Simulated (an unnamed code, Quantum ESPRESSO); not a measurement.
# Ru(0001), 6 layers: vacuum level and surface dipole, part 2 of 6

Aim: the work function of each face of Ru(0001), 6 layers, and how it moves with functional, pseudopotentials and boundary condition.

Quantum ESPRESSO 7.5; plane-wave DFT, PBE, GBRV ultrasoft pseudopotentials; cross-check by the unnamed code with PAW datasets.

So far. Step 2 (Relaxation with pw.x): The relaxation lowers the energy by 7 meV an atom. On the free atoms the largest force ends at 0.025 eV/Å.

## 3. Ground state

One self-consistent run gives the Fermi level and the density from which pp.x builds the potential.

scf.in

```
&control
  prefix = 'scf'
  outdir = './out'
  pseudo_dir = './pseudo'
  calculation = 'scf'
  tprnfor = .true.
/
&system
  ibrav = 0
  nat = 6
  ntyp = 1
  ecutwfc = 40
  ecutrho = 200
  occupations = 'smearing'
  smearing = 'mv'
  degauss = 0.02
/
&electrons
  conv_thr = 1e-07
  mixing_beta = 0.4
  electron_maxstep = 120
  mixing_mode = 'local-TF'
/
ATOMIC_SPECIES
  Ru  101.0700  ru_pbe_v1.2.uspp.F.UPF
CELL_PARAMETERS angstrom
  2.70000000000000 0.00000000000000 0.00000000000000
  1.35000000000000 2.33826859021798 0.00000000000000
  0.00000000000000 0.00000000000000 26.69200000000000
ATOMIC_POSITIONS crystal
  Ru  0.666666666700 0.666666666700 0.301541503000
  Ru  0.000000000000 0.000000000000 0.379135113000
  Ru  0.666666666700 0.666666666700 0.459943054100
  Ru  0.000000000000 0.000000000000 0.540056945900
  Ru  0.666666666700 0.666666666700 0.620864887000
  Ru  0.000000000000 0.000000000000 0.698458497000
K_POINTS automatic
  12 12 1 0 0 0
```

Run with:

```bash
> OMP_NUM_THREADS=1 mpirun -n 4 pw.x -nk 4 -in scf.in > scf.out
```

What it wrote:

```text
[banner, memory and clock lines left out]
Program PWSCF v.7.5 starts
[citation notice left out]

[...]
Message from routine setup:
[...]
bravais-lattice index     =            0
     lattice parameter (alat)  =       5.1023  a.u.
     unit-cell volume          =    1137.1975 (a.u.)^3
     number of atoms/cell      =            6
     number of atomic types    =            1
     number of electrons       =        96.00
     number of Kohn-Sham states=           58
     kinetic-energy cutoff     =      40.0000  Ry
     charge density cutoff     =     200.0000  Ry
     scf convergence threshold =      1.0E-07
     mixing beta               =       0.4000
     number of iterations used =            8  local-TF  mixing
     Exchange-correlation= SLA  PW   PBE  PBE
                           (   1   4   3   4   0   0   0)

[...]
PseudoPot. # 1 for Ru read from file:
     ./pseudo/ru_pbe_v1.2.uspp.F.UPF
     Pseudo is Ultrasoft + core correction, Zval = 16.0
     Generated by new atomic code, or converted to UPF format
     Using radial grid of  967 points,  6 beta functions with:
                l(1) =   0
                l(2) =   0
                l(3) =   1
                l(4) =   1
                l(5) =   2
                l(6) =   2
     Q(r) pseudized with  8 coefficients,  rinner =    1.300   1.300   1.300
                                                       1.300   1.300

     atomic species   valence    mass     pseudopotential
     Ru               16.00   101.07000     Ru( 1.00)

     12 Sym. Ops., with inversion, found ( 6 have fractional translation)

[...]
number of k points=    19  Marzari-Vanderbilt smearing, width (Ry)=  0.0200
[...]
Dense  grid:    54491 G-vectors     FFT dimensions: (  24,  24, 240)

     Smooth grid:    38849 G-vectors     FFT dimensions: (  24,  24, 216)

     Initial potential from superposition of free atoms

     starting charge      89.9999, renormalised to      96.0000

     negative rho (up, down):  4.850E-01 0.000E+00
     Starting wfcs are   78 randomized atomic wfcs

     Self-consistent Calculation

     iteration #  1     ecut=    40.00 Ry     beta= 0.40
     Davidson diagonalization with overlap
     ethr =  1.00E-02,  avg # of iterations =  3.1

     negative rho (up, down):  4.685E-01 0.000E+00

     total energy              =   -1166.15171722 Ry
     estimated scf accuracy    <      10.87093071 Ry

     iteration #  2     ecut=    40.00 Ry     beta= 0.40
[...]
negative rho (up, down):  4.682E-01 0.000E+00

[...]
total energy              =   -1164.76677769 Ry
     estimated scf accuracy    <       3.53975191 Ry

     iteration #  3     ecut=    40.00 Ry     beta= 0.40
[...]
negative rho (up, down):  4.790E-01 0.000E+00

[...]
total energy              =   -1165.39692107 Ry
     estimated scf accuracy    <       0.01964518 Ry

     iteration #  4     ecut=    40.00 Ry     beta= 0.40
[...]
negative rho (up, down):  4.891E-01 0.000E+00

[...]
total energy              =   -1165.40300079 Ry
     estimated scf accuracy    <       0.00798160 Ry

     iteration #  5     ecut=    40.00 Ry     beta= 0.40
[...]
negative rho (up, down):  4.941E-01 0.000E+00

[...]
total energy              =   -1165.40300009 Ry
     estimated scf accuracy    <       0.00357584 Ry

     iteration #  6     ecut=    40.00 Ry     beta= 0.40
[...]
negative rho (up, down):  4.921E-01 0.000E+00

[...]
total energy              =   -1165.40236876 Ry
     estimated scf accuracy    <       0.00237011 Ry

[...]
iteration # 10     ecut=    40.00 Ry     beta= 0.40
[...]
negative rho (up, down):  4.729E-01 0.000E+00

[...]
total energy              =   -1165.40154802 Ry
     estimated scf accuracy    <       0.00045930 Ry

     iteration # 11     ecut=    40.00 Ry     beta= 0.40
[...]
negative rho (up, down):  4.713E-01 0.000E+00

[...]
total energy              =   -1165.40156536 Ry
     estimated scf accuracy    <       0.00002532 Ry

     iteration # 12     ecut=    40.00 Ry     beta= 0.40
[...]
negative rho (up, down):  4.715E-01 0.000E+00

[...]
total energy              =   -1165.40156778 Ry
     estimated scf accuracy    <       0.00001094 Ry

     iteration # 13     ecut=    40.00 Ry     beta= 0.40
[...]
negative rho (up, down):  4.714E-01 0.000E+00

[...]
End of self-consistent calculation

          k = 0.0000 0.0000 0.0000 (  4829 PWs)   bands (ev):

   -64.3437 -64.3390 -64.1576 -64.0583 -63.8381 -63.8380 -34.7213 -34.6005
   -34.2415 -33.8906 -33.8906 -33.8875 -33.8875 -33.8528 -33.7140 -33.7140
   -33.6594 -33.6310 -33.6310 -33.5870 -33.3951 -33.3951 -33.3950 -33.3950
     1.1468   1.8150   2.6670   2.7534   3.0613   3.2125   6.0323   6.0323
     6.1445   6.1445   6.1895   6.1895   6.2125   6.2167   6.5164   6.5164
     6.5201   6.8362   6.8362   6.8978   6.9313   6.9313   7.8726   7.8726
     8.1173   8.4620   8.4620   9.1958   9.1958   9.5288   9.8367   9.8367
    10.1022  10.1022

          k = 0.0000 0.0962 0.0000 (  4815 PWs)   bands (ev):

   -64.3352 -64.3308 -64.1496 -64.0530 -63.8314 -63.8314 -34.7007 -34.5877
   -34.2474 -33.9728 -33.9328 -33.9047 -33.9011 -33.8452 -33.7378 -33.7276
   -33.7054 -33.6400 -33.6334 -33.5985 -33.4423 -33.4405 -33.4064 -33.4064
     1.3981   2.0550   2.9021   2.9544   3.2812   3.4582   5.7522   5.8330
     5.8663   5.9691   6.2061   6.2301   6.3096   6.3738   6.3848   6.4761
     6.6677   6.7470   6.8836   6.9891   7.0055   7.1000   7.6665   7.8036
     7.8842   8.3552   8.4044   8.7368   8.9108   9.1447   9.4204   9.8239
    10.1414  10.2129

[...]
the Fermi energy is     8.9659 ev

!    total energy              =   -1165.40156841 Ry
     estimated scf accuracy    <       0.00000010 Ry
     smearing contrib. (-TS)   =      -0.00039761 Ry
     internal energy E=F+TS    =   -1165.40117080 Ry

     The total energy is F=E-TS. E is the sum of the following terms:
     one-electron contribution =  -12140.21332546 Ry
     hartree contribution      =    6089.52796455 Ry
     xc contribution           =    -155.52880907 Ry
     ewald contribution        =    5040.81299918 Ry

     convergence has been achieved in  13 iterations

     negative rho (up, down):  4.714E-01 0.000E+00

     Forces acting on atoms (cartesian axes, Ry/au):

     atom    1 type  1   force =     0.00000000    0.00000000   -0.00028957
     atom    2 type  1   force =     0.00000000    0.00000000    0.00096930
     atom    3 type  1   force =     0.00000000    0.00000000   -0.01625598
     atom    4 type  1   force =     0.00000000    0.00000000    0.01625598
     atom    5 type  1   force =     0.00000000    0.00000000   -0.00096930
     atom    6 type  1   force =     0.00000000    0.00000000    0.00028957

     Total force =     0.023034     Total SCF correction =     0.002340
     SCF correction compared to forces is large: reduce conv_thr to get better values

[...]
```

The run needed 13 iterations to bring the estimated error under 1e-07 Ry; the largest force on any atom, held or free, is 0.42 eV/Å.

## 4. Potential by pp.x

The vacuum level is read from the electrostatic potential (plot_num = 11), averaged over planes.

pot.in

```
&inputpp
  prefix = 'scf'
  outdir = './out'
  filplot = 'pot.dat'
  plot_num = 11
/
```

Run with:

```bash
> OMP_NUM_THREADS=1 mpirun -n 4 pp.x -in pot.in > pot.out
```

What it wrote:

```text
[banner, memory and clock lines left out]
Program POST-PROC v.7.5 starts

          URL

     ./out/scf.save/

     IMPORTANT: XC functional enforced from input :
     Exchange-correlation= PBE
                           (   1   4   3   4   0   0   0)
     Any further DFT definition will be discarded
     Please, verify this is what you really want

     negative rho (up, down):  4.714E-01 0.000E+00

     Calling punch_plot, plot_num =  11
     Writing data to file  pot.dat
     Message from routine chdens:
     namelist plot not found or invalid, exiting
```

This step gave:

* work function of the upper face: 5.023 eV
* slope of the potential above: 3.10e-4 eV/Å
* upper vacuum line continued to the top atoms, over the Fermi level: 5.021 eV
* work function of the lower face: 5.023 eV
* slope of the potential below: -2.02e-4 eV/Å
* lower vacuum line continued to the bottom atoms, over the Fermi level: 5.022 eV

The potential energy, planar mean oscillates, so the rows of the table below give means over windows of 2.11 Å about each position, cut where the curve ends. Its maxima inside the range that stand out by 2 % of the span (Å: eV): 9.1: -2.67, 11.2: -1.89, 13.3: -2.00, 15.5: -1.89, 17.6: -2.67. Its minima: 8.0: -48.5, 10.1: -49.3, 12.2: -48.8, 14.5: -48.8, 16.6: -49.3, 18.7: -48.5.

Electrostatic potential energy of an electron; zero at the Fermi level. The potential energy, planar mean by z; means over each step:

```
z (Å)  potential energy, planar mean (eV)
 1.05                                5.02
 3.17                                5.02
 5.28                                4.86
 7.39                               -16.3
 9.50                               -21.1
11.61                               -20.0
13.72                               -20.1
15.83                               -19.9
17.94                               -21.0
20.05                              -0.638
22.16                                5.00
24.27                                5.02
26.38                                5.02
```

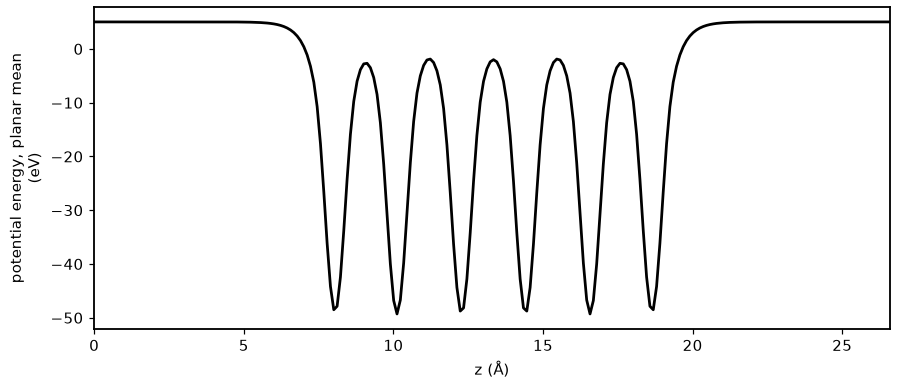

Potential energy, planar mean, plotted against z.

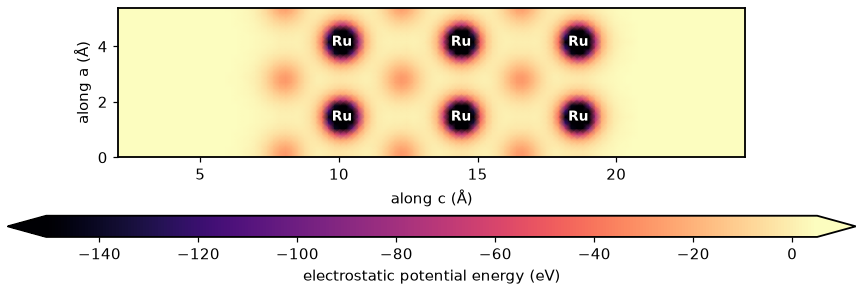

Electrostatic potential energy in the ca plane at fractional y = 0.000, with atoms of Ru within 0.2 Å of it. With pseudopotentials it is smooth inside the atoms' cores, unlike the true potential. The map starts off the cell's origin, so that atoms lie inside it. The far vacuum is left out of the map.

The vacuum is flat to 0.3 meV/Å, so its level is well defined. Inside the slab the curve depends on the local part of the pseudopotentials; only the vacuum level has a meaning of its own.

## 5. Macroscopic average

average.x takes the planar mean and smooths it over a window of one repeat.

avg.in

```
1
pot.dat
1.0
499
3
4.0409903449
```

Run with:

```bash
> OMP_NUM_THREADS=1 average.x < avg.in > avg.out
```

What it wrote:

```text
[banner, memory and clock lines left out]
Program AVERAGE v.7.5 starts

          URL

     Reading header from file  pot.dat
     Reading data from file  pot.dat
     Output written to file avg.dat

[...]
```

Read from the output:

| Property | Result |
| --- | --- |
| average.x's running mean inside the slab, on the run's own zero | -11.20 eV |
| mean potential by an exact Fourier window inside the slab, on the run's own zero | -11.20 eV |

The potential energy (planar mean) oscillates, so the rows of the table below give means over windows of 2.14 Å about each position, cut where the curve ends. Its maxima inside the range that stand out by 2 % of the span (Å: eV): 9.1: -2.62, 11.2: -1.89, 13.4: -2.02, 15.5: -1.87, 17.7: -2.66. Its minima: 8.0: -48.7, 10.2: -48.9, 12.3: -49.0, 14.4: -49.0, 16.6: -49.3, 18.7: -48.7.

Electrostatic potential energy of an electron; zero at the Fermi level; window 2.1384 Å. Table of potential energy by z; means over each step:

```
z (Å)  planar mean (eV)  running mean (eV)
 1.07              5.02               5.02
 3.21              5.02               5.02
 5.35              4.83               4.51
 7.49             -17.5              -13.7
 9.63             -20.8              -20.9
11.77             -20.1              -20.1
13.91             -20.2              -20.2
16.05             -20.2              -20.2
18.19             -20.5              -20.4
20.33              2.43              -1.05
22.47              5.01               4.99
24.61              5.02               5.02
```

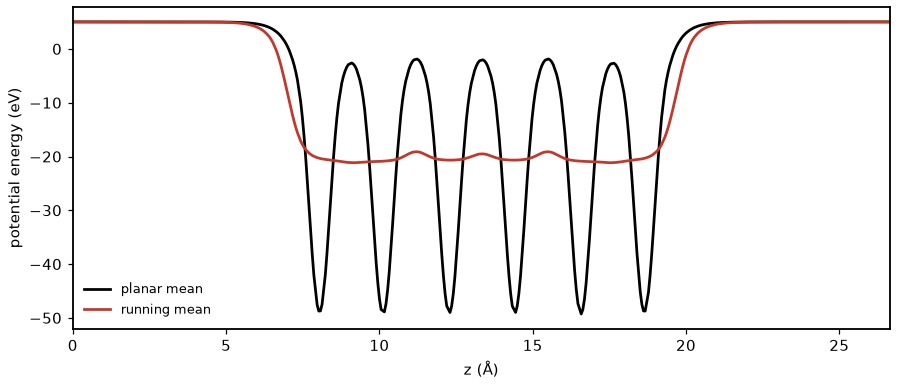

Potential energy against z.

Where the running mean is not flat inside, average.x's window, rounded to the grid, doesn't match the spacings there.

## 6. Density by pp.x

The density shows how far the electrons spill into the vacuum.

rho.in

```
&inputpp
  prefix = 'scf'
  outdir = './out'
  filplot = 'rho.dat'
  plot_num = 0
/
```

Run with:

```bash
> OMP_NUM_THREADS=1 mpirun -n 4 pp.x -in rho.in > rho.out
```

What it wrote:

```text
[banner, memory and clock lines left out]
Program POST-PROC v.7.5 starts

          URL

     ./out/scf.save/

     IMPORTANT: XC functional enforced from input :
     Exchange-correlation= PBE
                           (   1   4   3   4   0   0   0)
     Any further DFT definition will be discarded
     Please, verify this is what you really want

     negative rho (up, down):  4.714E-01 0.000E+00

     Calling punch_plot, plot_num =   0
     Writing data to file  rho.dat
     Message from routine chdens:
     namelist plot not found or invalid, exiting
```

Read from the output:

* electrons by integration: 96.00 e

The valence density, planar mean oscillates, so the rows of the table below give means over windows of 2.5 Å about each position, cut where the curve ends. Its maxima inside the range that stand out by 2 % of the span (Å: e/Å³): 7.9: 2.02, 8.2: 2.03, 9.9: 2.02, 10.3: 2.02, 12.1: 2.02, 12.5: 2.03, 14.2: 2.03, 14.6: 2.02, 16.3: 2.02, 16.8: 2.02, 18.5: 2.03, 18.8: 2.02. Its minima: 8.0: 1.96, 9.1: 0.413, 10.1: 1.97, 11.2: 0.364, 12.2: 1.97, 13.3: 0.370, 14.5: 1.97, 15.5: 0.364, 16.6: 1.97, 17.6: 0.413, 18.7: 1.96.

Mean over planes. Table of valence density, planar mean by z; means over each step:

```
z (Å)  valence density, planar mean (e/Å³)
  2.5                               7.0e-6
  5.0                              0.00386
  7.5                                0.944
 10.0                                 1.09
 12.5                                 1.08
 15.0                                 1.19
 17.5                                 1.35
 20.0                                0.422
 22.5                               5.1e-4
 25.0                                    0
```

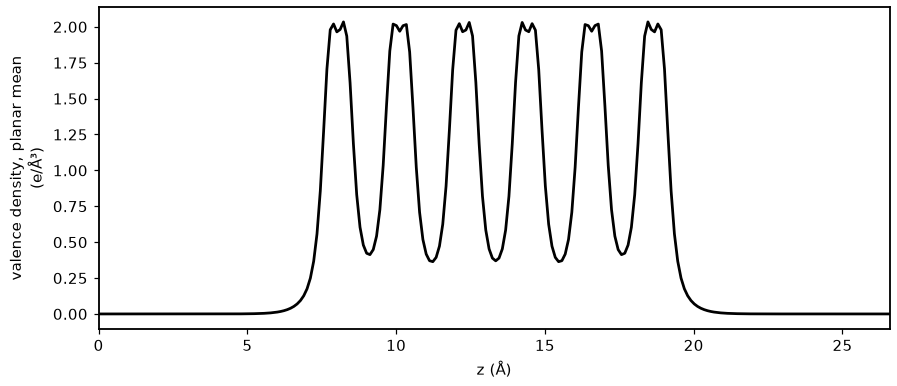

Valence density, planar mean, plotted against z.

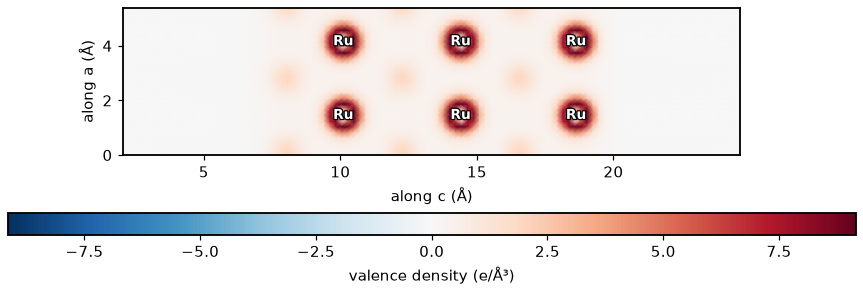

Valence density in the ca plane at fractional y = 0.000, with atoms of Ru within 0.2 Å of it. It is the smooth field of the valence electrons, not physical close to the nuclei. The map starts off the cell's origin, so that atoms lie inside it. The far vacuum is left out of the map.

The density integrates to 96.000 electrons, as the 96 of the input ask.

[end of part 2 of 6]

[Logs are printed without paths, hosts, clocks, repeated set-up lines and the standing remarks that a program may print on its own settings, such as how far it seeks lower states.]

[Hosts, paths, dates, database ids (printed as entryN), source tags and the programs' standing remarks are cut or masked in the printed files.]

[Maps of the electrostatic potential energy from the unnamed code leave out the sawtooth potential of an applied field or a dipole correction, so their vacuum need not be flat; planar profiles and work functions include it.]
